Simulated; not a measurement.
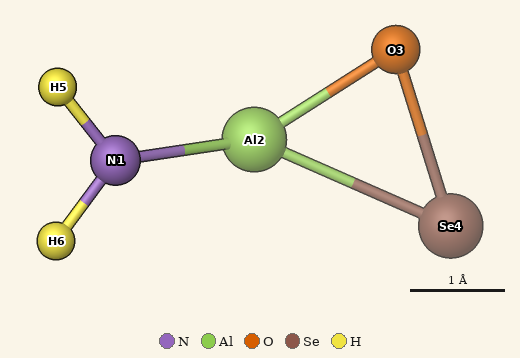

**Figure 1.** The starting structure (ball-and-stick view, seen at a tilt; atoms are numbered from 1 in the order of the input). Sticks mark near contacts. Bond lengths as drawn: Al–N 1.80 Å, Al–O 1.80 Å, Al–Se 2.32 Å, H–N 1.03 to 1.07 Å and O–Se 2.03 Å.

## Molecular dynamics, with input and output: AlNH2SeO (part 1 of 4)

System: AlNH2SeO, SMILES [NH2][Al]1[O][Se]1.
Method: RKS PBE/def2-SVP.

It belongs to a series of runs on one base structure; here: dynamics from the last frame of an earlier run. Figures and captions count atoms from 1; the log counts them from 0 in places.

## Input file
```yaml
crystal:
  periodic: [false, false, false]
  atoms:
    - { symbol: "N", position_ang: [-0.694475, 1.038901, -0.031145] }
    - { symbol: Al, position_ang: [0.393519, -0.384199, -0.148359] }
    - { symbol: O, position_ang: [1.409115, -1.349951, 0.985577] }
    - { symbol: Se, position_ang: [0.339972, -2.705337, -0.083897] }
    - { symbol: H, position_ang: [-0.375245, 1.952761, 0.330069] }
    - { symbol: H, position_ang: [-1.526374, 1.278894, -0.666915] }
basis:
  gaussian: { orbitals: def2-SVP }
hamiltonian:
  xc: pbe
md:
  timestep: 0.25
  n_steps: 400
  ensemble: nvt_nose_hoover
  temperature: 300.0
  initial_velocities: maxwell_boltzmann
  seed: 303350
  masses: [{ species: H, mass: 3.016 }]
```

Machine: 2 threads of Arm Neoverse N1, 16 GiB of memory available, shared host.

Run as:
```bash
dft run input.yaml --threads 2 --pin off --max-ram 3072MiB --backend cpu --events-out ev --progress --plain --runs-dir out
```

## The program's output
```
Engine: dft, aarch64-unknown-linux-gnu
Functional definition: PBE
  parameter kappa = 0.804
  parameter beta = 0.06672455060314922
  exchange = pbe_x(kappa = kappa, mu = beta*pi^2/3)
  correlation = pbe_c(beta = beta)
970 factors; their error is unknown
mean field evaluation 1: about -75470.7875 eV, gradient 8.8e1 eV
mean field evaluation 2: about -75300.9123 eV, gradient 2.1e2 eV
mean field evaluation 4: about -75485.7369 eV, gradient 1.9e1 eV
mean field evaluation 8: about -75486.8476 eV, gradient 7.2e-1 eV
mean field evaluation 16: about -75486.7213 eV, gradient 4.9e-4 eV
mean field -75486.72125506 eV, -2774.0858393862 hartree, gradient 5.9e-6 eV, S^2 0.000000; 1 other end points of the search recorded, 0 dependent functions left out
the calculation of the forces begins
reference -75486.72129071 eV, -2774.0858406960 hartree; 32, 32 occupied and 56, 56 virtual orbitals, 970 factors
md step     0: t =     0.00 fs  T =   300.0 K  F+E_penalty+E_count = -75486.72125506 eV  E_kin = 0.155112 eV  conserved = -75486.56614306 eV  (48 SCF iters)
these checks for a lower state are left out or cut short: starts, cluster_reference, orbital_swaps, neighbouring_geometries, increment
970 factors; their error is unknown
mean field -75486.72467612 eV, -2774.0859651076 hartree, gradient 1.7e-5 eV, S^2 0.000000; 0 other end points of the search recorded, 0 dependent functions left out
the calculation of the forces begins
reference -75486.72471175 eV, -2774.0859664171 hartree; 32, 32 occupied and 56, 56 virtual orbitals, 970 factors
md step     1: t =     0.25 fs  T =   306.6 K  F+E_penalty+E_count = -75486.72467612 eV  E_kin = 0.158528 eV  conserved = -75486.56614766 eV  (24 SCF iters)
[... from here on the SCF iterations and repeated set-up lines of each step are left out, up to the last step ...]
md step     2: t =     0.50 fs  T =   314.3 K  F+E_penalty+E_count = -75486.72866744 eV  E_kin = 0.162514 eV  conserved = -75486.56615337 eV  (33 SCF iters)
md step     3: t =     0.75 fs  T =   322.9 K  F+E_penalty+E_count = -75486.73313732 eV  E_kin = 0.166977 eV  conserved = -75486.56616008 eV  (32 SCF iters)
md step     4: t =     1.00 fs  T =   332.3 K  F+E_penalty+E_count = -75486.73797818 eV  E_kin = 0.171810 eV  conserved = -75486.56616766 eV  (32 SCF iters)
md step     5: t =     1.25 fs  T =   342.1 K  F+E_penalty+E_count = -75486.74306840 eV  E_kin = 0.176892 eV  conserved = -75486.56617546 eV  (32 SCF iters)
md step     6: t =     1.50 fs  T =   352.2 K  F+E_penalty+E_count = -75486.74827719 eV  E_kin = 0.182091 eV  conserved = -75486.56618420 eV  (32 SCF iters)
md step     7: t =     1.75 fs  T =   362.2 K  F+E_penalty+E_count = -75486.75346530 eV  E_kin = 0.187269 eV  conserved = -75486.56619316 eV  (32 SCF iters)
md step     8: t =     2.00 fs  T =   371.9 K  F+E_penalty+E_count = -75486.75849109 eV  E_kin = 0.192284 eV  conserved = -75486.56620205 eV  (32 SCF iters)
md step     9: t =     2.25 fs  T =   381.0 K  F+E_penalty+E_count = -75486.76321482 eV  E_kin = 0.196997 eV  conserved = -75486.56621052 eV  (32 SCF iters)
md step    10: t =     2.50 fs  T =   389.3 K  F+E_penalty+E_count = -75486.76750398 eV  E_kin = 0.201275 eV  conserved = -75486.56621822 eV  (32 SCF iters)
md step    11: t =     2.75 fs  T =   396.5 K  F+E_penalty+E_count = -75486.77123888 eV  E_kin = 0.204999 eV  conserved = -75486.56622478 eV  (32 SCF iters)
md step    12: t =     3.00 fs  T =   402.4 K  F+E_penalty+E_count = -75486.77431851 eV  E_kin = 0.208069 eV  conserved = -75486.56622983 eV  (32 SCF iters)
md step    13: t =     3.25 fs  T =   406.9 K  F+E_penalty+E_count = -75486.77666618 eV  E_kin = 0.210407 eV  conserved = -75486.56623301 eV  (32 SCF iters)
md step    14: t =     3.50 fs  T =   410.0 K  F+E_penalty+E_count = -75486.77823449 eV  E_kin = 0.211968 eV  conserved = -75486.56623371 eV  (32 SCF iters)
md step    15: t =     3.75 fs  T =   411.5 K  F+E_penalty+E_count = -75486.77901102 eV  E_kin = 0.212738 eV  conserved = -75486.56623242 eV  (32 SCF iters)
md step    16: t =     4.00 fs  T =   411.5 K  F+E_penalty+E_count = -75486.77901934 eV  E_kin = 0.212741 eV  conserved = -75486.56622867 eV  (32 SCF iters)
md step    17: t =     4.25 fs  T =   410.1 K  F+E_penalty+E_count = -75486.77832181 eV  E_kin = 0.212040 eV  conserved = -75486.56622251 eV  (32 SCF iters)
md step    18: t =     4.50 fs  T =   407.6 K  F+E_penalty+E_count = -75486.77701853 eV  E_kin = 0.210734 eV  conserved = -75486.56621411 eV  (32 SCF iters)
md step    19: t =     4.75 fs  T =   404.1 K  F+E_penalty+E_count = -75486.77524425 eV  E_kin = 0.208959 eV  conserved = -75486.56620381 eV  (32 SCF iters)
md step    20: t =     5.00 fs  T =   400.1 K  F+E_penalty+E_count = -75486.77316291 eV  E_kin = 0.206877 eV  conserved = -75486.56619212 eV  (32 SCF iters)
md step    21: t =     5.25 fs  T =   395.9 K  F+E_penalty+E_count = -75486.77095968 eV  E_kin = 0.204673 eV  conserved = -75486.56617968 eV  (32 SCF iters)
md step    22: t =     5.50 fs  T =   391.7 K  F+E_penalty+E_count = -75486.76883106 eV  E_kin = 0.202543 eV  conserved = -75486.56616722 eV  (32 SCF iters)
md step    23: t =     5.75 fs  T =   388.1 K  F+E_penalty+E_count = -75486.76697333 eV  E_kin = 0.200682 eV  conserved = -75486.56615550 eV  (32 SCF iters)
md step    24: t =     6.00 fs  T =   385.4 K  F+E_penalty+E_count = -75486.76557056 eV  E_kin = 0.199275 eV  conserved = -75486.56614532 eV  (32 SCF iters)
md step    25: t =     6.25 fs  T =   383.9 K  F+E_penalty+E_count = -75486.76478254 eV  E_kin = 0.198479 eV  conserved = -75486.56613735 eV  (32 SCF iters)
md step    26: t =     6.50 fs  T =   383.8 K  F+E_penalty+E_count = -75486.76473426 eV  E_kin = 0.198419 eV  conserved = -75486.56613215 eV  (32 SCF iters)
md step    27: t =     6.75 fs  T =   385.2 K  F+E_penalty+E_count = -75486.76550740 eV  E_kin = 0.199177 eV  conserved = -75486.56613007 eV  (32 SCF iters)
md step    28: t =     7.00 fs  T =   388.3 K  F+E_penalty+E_count = -75486.76713496 eV  E_kin = 0.200786 eV  conserved = -75486.56613123 eV  (32 SCF iters)
md step    29: t =     7.25 fs  T =   393.1 K  F+E_penalty+E_count = -75486.76959937 eV  E_kin = 0.203227 eV  conserved = -75486.56613551 eV  (45 SCF iters)
md step    30: t =     7.50 fs  T =   399.3 K  F+E_penalty+E_count = -75486.77283434 eV  E_kin = 0.206435 eV  conserved = -75486.56614256 eV  (32 SCF iters)
md step    31: t =     7.75 fs  T =   406.7 K  F+E_penalty+E_count = -75486.77673023 eV  E_kin = 0.210301 eV  conserved = -75486.56615183 eV  (32 SCF iters)
md step    32: t =     8.00 fs  T =   415.2 K  F+E_penalty+E_count = -75486.78114232 eV  E_kin = 0.214679 eV  conserved = -75486.56616256 eV  (32 SCF iters)
md step    33: t =     8.25 fs  T =   424.3 K  F+E_penalty+E_count = -75486.78590164 eV  E_kin = 0.219403 eV  conserved = -75486.56617417 eV  (32 SCF iters)
md step    34: t =     8.50 fs  T =   433.8 K  F+E_penalty+E_count = -75486.79082618 eV  E_kin = 0.224290 eV  conserved = -75486.56618579 eV  (32 SCF iters)
md step    35: t =     8.75 fs  T =   443.2 K  F+E_penalty+E_count = -75486.79573297 eV  E_kin = 0.229159 eV  conserved = -75486.56619674 eV  (32 SCF iters)
md step    36: t =     9.00 fs  T =   452.3 K  F+E_penalty+E_count = -75486.80044900 eV  E_kin = 0.233835 eV  conserved = -75486.56620640 eV  (32 SCF iters)
md step    37: t =     9.25 fs  T =   460.6 K  F+E_penalty+E_count = -75486.80482106 eV  E_kin = 0.238167 eV  conserved = -75486.56621480 eV  (32 SCF iters)
md step    38: t =     9.50 fs  T =   468.1 K  F+E_penalty+E_count = -75486.80872099 eV  E_kin = 0.242028 eV  conserved = -75486.56622071 eV  (32 SCF iters)
md step    39: t =     9.75 fs  T =   474.5 K  F+E_penalty+E_count = -75486.81205313 eV  E_kin = 0.245320 eV  conserved = -75486.56622447 eV  (32 SCF iters)
md step    40: t =    10.00 fs  T =   479.6 K  F+E_penalty+E_count = -75486.81475475 eV  E_kin = 0.247982 eV  conserved = -75486.56622611 eV  (32 SCF iters)
md step    41: t =    10.25 fs  T =   483.5 K  F+E_penalty+E_count = -75486.81679626 eV  E_kin = 0.249983 eV  conserved = -75486.56622576 eV  (32 SCF iters)
md step    42: t =    10.50 fs  T =   486.1 K  F+E_penalty+E_count = -75486.81817918 eV  E_kin = 0.251326 eV  conserved = -75486.56622368 eV  (32 SCF iters)
md step    43: t =    10.75 fs  T =   487.5 K  F+E_penalty+E_count = -75486.81893261 eV  E_kin = 0.252038 eV  conserved = -75486.56622020 eV  (32 SCF iters)
md step    44: t =    11.00 fs  T =   487.7 K  F+E_penalty+E_count = -75486.81910840 eV  E_kin = 0.252171 eV  conserved = -75486.56621559 eV  (32 SCF iters)
md step    45: t =    11.25 fs  T =   487.0 K  F+E_penalty+E_count = -75486.81877634 eV  E_kin = 0.251796 eV  conserved = -75486.56621022 eV  (32 SCF iters)
md step    46: t =    11.50 fs  T =   485.4 K  F+E_penalty+E_count = -75486.81801878 eV  E_kin = 0.250993 eV  conserved = -75486.56620440 eV  (32 SCF iters)
md step    47: t =    11.75 fs  T =   483.2 K  F+E_penalty+E_count = -75486.81692575 eV  E_kin = 0.249854 eV  conserved = -75486.56619842 eV  (32 SCF iters)
md step    48: t =    12.00 fs  T =   480.6 K  F+E_penalty+E_count = -75486.81559047 eV  E_kin = 0.248470 eV  conserved = -75486.56619252 eV  (32 SCF iters)
md step    49: t =    12.25 fs  T =   477.6 K  F+E_penalty+E_count = -75486.81410562 eV  E_kin = 0.246936 eV  conserved = -75486.56618688 eV  (32 SCF iters)
md step    50: t =    12.50 fs  T =   474.5 K  F+E_penalty+E_count = -75486.81256024 eV  E_kin = 0.245338 eV  conserved = -75486.56618165 eV  (32 SCF iters)
md step    51: t =    12.75 fs  T =   471.5 K  F+E_penalty+E_count = -75486.81103733 eV  E_kin = 0.243762 eV  conserved = -75486.56617693 eV  (32 SCF iters)
md step    52: t =    13.00 fs  T =   468.6 K  F+E_penalty+E_count = -75486.80961214 eV  E_kin = 0.242281 eV  conserved = -75486.56617280 eV  (32 SCF iters)
md step    53: t =    13.25 fs  T =   466.0 K  F+E_penalty+E_count = -75486.80835100 eV  E_kin = 0.240961 eV  conserved = -75486.56616938 eV  (32 SCF iters)
md step    54: t =    13.50 fs  T =   463.9 K  F+E_penalty+E_count = -75486.80731018 eV  E_kin = 0.239861 eV  conserved = -75486.56616652 eV  (32 SCF iters)
md step    55: t =    13.75 fs  T =   462.3 K  F+E_penalty+E_count = -75486.80653594 eV  E_kin = 0.239025 eV  conserved = -75486.56616433 eV  (32 SCF iters)
md step    56: t =    14.00 fs  T =   461.3 K  F+E_penalty+E_count = -75486.80606370 eV  E_kin = 0.238488 eV  conserved = -75486.56616276 eV  (32 SCF iters)
md step    57: t =    14.25 fs  T =   460.8 K  F+E_penalty+E_count = -75486.80591828 eV  E_kin = 0.238277 eV  conserved = -75486.56616193 eV  (32 SCF iters)
md step    58: t =    14.50 fs  T =   461.1 K  F+E_penalty+E_count = -75486.80611326 eV  E_kin = 0.238403 eV  conserved = -75486.56616179 eV  (43 SCF iters)
md step    59: t =    14.75 fs  T =   462.0 K  F+E_penalty+E_count = -75486.80665113 eV  E_kin = 0.238870 eV  conserved = -75486.56616236 eV  (32 SCF iters)
md step    60: t =    15.00 fs  T =   463.5 K  F+E_penalty+E_count = -75486.80752309 eV  E_kin = 0.239669 eV  conserved = -75486.56616364 eV  (32 SCF iters)
md step    61: t =    15.25 fs  T =   465.7 K  F+E_penalty+E_count = -75486.80870903 eV  E_kin = 0.240778 eV  conserved = -75486.56616569 eV  (32 SCF iters)
md step    62: t =    15.50 fs  T =   468.4 K  F+E_penalty+E_count = -75486.81017731 eV  E_kin = 0.242168 eV  conserved = -75486.56616840 eV  (32 SCF iters)
md step    63: t =    15.75 fs  T =   471.5 K  F+E_penalty+E_count = -75486.81188523 eV  E_kin = 0.243794 eV  conserved = -75486.56617181 eV  (32 SCF iters)
md step    64: t =    16.00 fs  T =   475.0 K  F+E_penalty+E_count = -75486.81377922 eV  E_kin = 0.245603 eV  conserved = -75486.56617588 eV  (32 SCF iters)
md step    65: t =    16.25 fs  T =   478.7 K  F+E_penalty+E_count = -75486.81579559 eV  E_kin = 0.247531 eV  conserved = -75486.56618062 eV  (32 SCF iters)
md step    66: t =    16.50 fs  T =   482.6 K  F+E_penalty+E_count = -75486.81786131 eV  E_kin = 0.249506 eV  conserved = -75486.56618581 eV  (32 SCF iters)
md step    67: t =    16.75 fs  T =   486.3 K  F+E_penalty+E_count = -75486.81989582 eV  E_kin = 0.251446 eV  conserved = -75486.56619140 eV  (32 SCF iters)
md step    68: t =    17.00 fs  T =   489.8 K  F+E_penalty+E_count = -75486.82181280 eV  E_kin = 0.253266 eV  conserved = -75486.56619728 eV  (32 SCF iters)
md step    69: t =    17.25 fs  T =   493.0 K  F+E_penalty+E_count = -75486.82352246 eV  E_kin = 0.254876 eV  conserved = -75486.56620321 eV  (32 SCF iters)
md step    70: t =    17.50 fs  T =   495.5 K  F+E_penalty+E_count = -75486.82493461 eV  E_kin = 0.256186 eV  conserved = -75486.56620902 eV  (32 SCF iters)
md step    71: t =    17.75 fs  T =   497.3 K  F+E_penalty+E_count = -75486.82596190 eV  E_kin = 0.257109 eV  conserved = -75486.56621446 eV  (32 SCF iters)
md step    72: t =    18.00 fs  T =   498.2 K  F+E_penalty+E_count = -75486.82652356 eV  E_kin = 0.257565 eV  conserved = -75486.56621929 eV  (32 SCF iters)
md step    73: t =    18.25 fs  T =   498.0 K  F+E_penalty+E_count = -75486.82654927 eV  E_kin = 0.257483 eV  conserved = -75486.56622325 eV  (32 SCF iters)
md step    74: t =    18.50 fs  T =   496.7 K  F+E_penalty+E_count = -75486.82598315 eV  E_kin = 0.256808 eV  conserved = -75486.56622609 eV  (32 SCF iters)
md step    75: t =    18.75 fs  T =   494.2 K  F+E_penalty+E_count = -75486.82478752 eV  E_kin = 0.255504 eV  conserved = -75486.56622760 eV  (32 SCF iters)
md step    76: t =    19.00 fs  T =   490.4 K  F+E_penalty+E_count = -75486.82294620 eV  E_kin = 0.253554 eV  conserved = -75486.56622760 eV  (31 SCF iters)
md step    77: t =    19.25 fs  T =   485.4 K  F+E_penalty+E_count = -75486.82046711 eV  E_kin = 0.250966 eV  conserved = -75486.56622597 eV  (31 SCF iters)
md step    78: t =    19.50 fs  T =   479.2 K  F+E_penalty+E_count = -75486.81738387 eV  E_kin = 0.247776 eV  conserved = -75486.56622269 eV  (31 SCF iters)
md step    79: t =    19.75 fs  T =   472.0 K  F+E_penalty+E_count = -75486.81375602 eV  E_kin = 0.244042 eV  conserved = -75486.56621782 eV  (31 SCF iters)
md step    80: t =    20.00 fs  T =   463.9 K  F+E_penalty+E_count = -75486.80966795 eV  E_kin = 0.239849 eV  conserved = -75486.56621160 eV  (31 SCF iters)
md step    81: t =    20.25 fs  T =   455.1 K  F+E_penalty+E_count = -75486.80522575 eV  E_kin = 0.235304 eV  conserved = -75486.56620412 eV  (31 SCF iters)
md step    82: t =    20.50 fs  T =   445.9 K  F+E_penalty+E_count = -75486.80055341 eV  E_kin = 0.230530 eV  conserved = -75486.56619587 eV  (31 SCF iters)
md step    83: t =    20.75 fs  T =   436.5 K  F+E_penalty+E_count = -75486.79578650 eV  E_kin = 0.225662 eV  conserved = -75486.56618727 eV  (31 SCF iters)
md step    84: t =    21.00 fs  T =   427.1 K  F+E_penalty+E_count = -75486.79106559 eV  E_kin = 0.220842 eV  conserved = -75486.56617886 eV  (31 SCF iters)
md step    85: t =    21.25 fs  T =   418.2 K  F+E_penalty+E_count = -75486.78652831 eV  E_kin = 0.216205 eV  conserved = -75486.56617101 eV  (31 SCF iters)
md step    86: t =    21.50 fs  T =   409.8 K  F+E_penalty+E_count = -75486.78230210 eV  E_kin = 0.211880 eV  conserved = -75486.56616423 eV  (30 SCF iters)
md step    87: t =    21.75 fs  T =   402.2 K  F+E_penalty+E_count = -75486.77849688 eV  E_kin = 0.207975 eV  conserved = -75486.56615890 eV  (31 SCF iters)
md step    88: t =    22.00 fs  T =   395.7 K  F+E_penalty+E_count = -75486.77519914 eV  E_kin = 0.204577 eV  conserved = -75486.56615530 eV  (31 SCF iters)
md step    89: t =    22.25 fs  T =   390.2 K  F+E_penalty+E_count = -75486.77246775 eV  E_kin = 0.201744 eV  conserved = -75486.56615357 eV  (31 SCF iters)
md step    90: t =    22.50 fs  T =   385.9 K  F+E_penalty+E_count = -75486.77033179 eV  E_kin = 0.199505 eV  conserved = -75486.56615369 eV  (31 SCF iters)
md step    91: t =    22.75 fs  T =   382.7 K  F+E_penalty+E_count = -75486.76879076 eV  E_kin = 0.197859 eV  conserved = -75486.56615550 eV  (31 SCF iters)
md step    92: t =    23.00 fs  T =   380.6 K  F+E_penalty+E_count = -75486.76781702 eV  E_kin = 0.196779 eV  conserved = -75486.56615875 eV  (31 SCF iters)
md step    93: t =    23.25 fs  T =   379.5 K  F+E_penalty+E_count = -75486.76736000 eV  E_kin = 0.196215 eV  conserved = -75486.56616305 eV  (31 SCF iters)
md step    94: t =    23.50 fs  T =   379.3 K  F+E_penalty+E_count = -75486.76735206 eV  E_kin = 0.196099 eV  conserved = -75486.56616797 eV  (31 SCF iters)
md step    95: t =    23.75 fs  T =   379.8 K  F+E_penalty+E_count = -75486.76771502 eV  E_kin = 0.196352 eV  conserved = -75486.56617309 eV  (31 SCF iters)
md step    96: t =    24.00 fs  T =   380.8 K  F+E_penalty+E_count = -75486.76836687 eV  E_kin = 0.196894 eV  conserved = -75486.56617802 eV  (31 SCF iters)
md step    97: t =    24.25 fs  T =   382.3 K  F+E_penalty+E_count = -75486.76922789 eV  E_kin = 0.197644 eV  conserved = -75486.56618234 eV  (31 SCF iters)
md step    98: t =    24.50 fs  T =   384.0 K  F+E_penalty+E_count = -75486.77022606 eV  E_kin = 0.198531 eV  conserved = -75486.56618598 eV  (31 SCF iters)
md step    99: t =    24.75 fs  T =   385.8 K  F+E_penalty+E_count = -75486.77130032 eV  E_kin = 0.199494 eV  conserved = -75486.56618875 eV  (31 SCF iters)
md step   100: t =    25.00 fs  T =   387.8 K  F+E_penalty+E_count = -75486.77240300 eV  E_kin = 0.200485 eV  conserved = -75486.56619060 eV  (31 SCF iters)
md step   101: t =    25.25 fs  T =   389.7 K  F+E_penalty+E_count = -75486.77350035 eV  E_kin = 0.201470 eV  conserved = -75486.56619161 eV  (30 SCF iters)
md step   102: t =    25.50 fs  T =   391.5 K  F+E_penalty+E_count = -75486.77457178 eV  E_kin = 0.202428 eV  conserved = -75486.56619189 eV  (31 SCF iters)
md step   103: t =    25.75 fs  T =   393.3 K  F+E_penalty+E_count = -75486.77560824 eV  E_kin = 0.203351 eV  conserved = -75486.56619170 eV  (31 SCF iters)
md step   104: t =    26.00 fs  T =   395.0 K  F+E_penalty+E_count = -75486.77660950 eV  E_kin = 0.204237 eV  conserved = -75486.56619101 eV  (31 SCF iters)
md step   105: t =    26.25 fs  T =   396.7 K  F+E_penalty+E_count = -75486.77758228 eV  E_kin = 0.205094 eV  conserved = -75486.56619007 eV  (31 SCF iters)
md step   106: t =    26.50 fs  T =   398.3 K  F+E_penalty+E_count = -75486.77853753 eV  E_kin = 0.205932 eV  conserved = -75486.56618901 eV  (30 SCF iters)
md step   107: t =    26.75 fs  T =   399.9 K  F+E_penalty+E_count = -75486.77948874 eV  E_kin = 0.206765 eV  conserved = -75486.56618789 eV  (31 SCF iters)
md step   108: t =    27.00 fs  T =   401.5 K  F+E_penalty+E_count = -75486.78045069 eV  E_kin = 0.207607 eV  conserved = -75486.56618678 eV  (31 SCF iters)
md step   109: t =    27.25 fs  T =   403.2 K  F+E_penalty+E_count = -75486.78143896 eV  E_kin = 0.208474 eV  conserved = -75486.56618562 eV  (31 SCF iters)
md step   110: t =    27.50 fs  T =   405.0 K  F+E_penalty+E_count = -75486.78247002 eV  E_kin = 0.209382 eV  conserved = -75486.56618440 eV  (31 SCF iters)
md step   111: t =    27.75 fs  T =   406.8 K  F+E_penalty+E_count = -75486.78356175 eV  E_kin = 0.210350 eV  conserved = -75486.56618304 eV  (31 SCF iters)
md step   112: t =    28.00 fs  T =   408.9 K  F+E_penalty+E_count = -75486.78473426 eV  E_kin = 0.211396 eV  conserved = -75486.56618148 eV  (31 SCF iters)
md step   113: t =    28.25 fs  T =   411.1 K  F+E_penalty+E_count = -75486.78601089 eV  E_kin = 0.212546 eV  conserved = -75486.56617970 eV  (31 SCF iters)
md step   114: t =    28.50 fs  T =   413.6 K  F+E_penalty+E_count = -75486.78741874 eV  E_kin = 0.213825 eV  conserved = -75486.56617767 eV  (31 SCF iters)
md step   115: t =    28.75 fs  T =   416.3 K  F+E_penalty+E_count = -75486.78898907 eV  E_kin = 0.215265 eV  conserved = -75486.56617527 eV  (31 SCF iters)
md step   116: t =    29.00 fs  T =   419.5 K  F+E_penalty+E_count = -75486.79075763 eV  E_kin = 0.216901 eV  conserved = -75486.56617273 eV  (31 SCF iters)
md step   117: t =    29.25 fs  T =   423.1 K  F+E_penalty+E_count = -75486.79276347 eV  E_kin = 0.218773 eV  conserved = -75486.56617003 eV  (31 SCF iters)
md step   118: t =    29.50 fs  T =   427.3 K  F+E_penalty+E_count = -75486.79504821 eV  E_kin = 0.220921 eV  conserved = -75486.56616727 eV  (31 SCF iters)
md step   119: t =    29.75 fs  T =   432.1 K  F+E_penalty+E_count = -75486.79765432 eV  E_kin = 0.223387 eV  conserved = -75486.56616458 eV  (31 SCF iters)
md step   120: t =    30.00 fs  T =   437.5 K  F+E_penalty+E_count = -75486.80062311 eV  E_kin = 0.226213 eV  conserved = -75486.56616209 eV  (31 SCF iters)
```

Run time: the PBE/def2-SVP dynamics run behind this (6 atoms in its input) took 14 min on 2 threads of Arm Neoverse N1. The machine was shared, so the time is rough. The program was a development build.
